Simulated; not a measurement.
# What passes: Os chain with two Sn atoms in line

The transmission of an Os chain with two Sn atoms in line, at zero bias (PBE). The grey steps count the channels that the perfect lead has open at each energy, the most that could pass. The atoms stand where they were built, without relaxation. Spin–orbit coupling is left out. Both spins are treated alike.

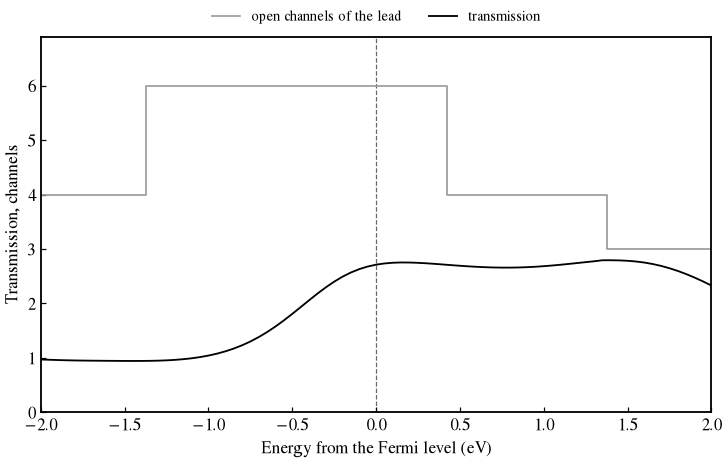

At the Fermi level the lead offers six channels for each spin, of which 2.71 get through. That makes a conductance of 2.71 G₀ (G₀ = 2e²/h). The leads are straight, evenly spaced chains, which a free chain of such atoms needn't be.

Unless a measurement is named, the values are calculated.

Run time: 30 min on 2 threads of Intel Xeon Platinum 8559C (Emerald Rapids), shared host (SCF and transmission, PBE, SnOs7, 16 atoms, k-mesh 1×1×2, cutoff 420 eV).
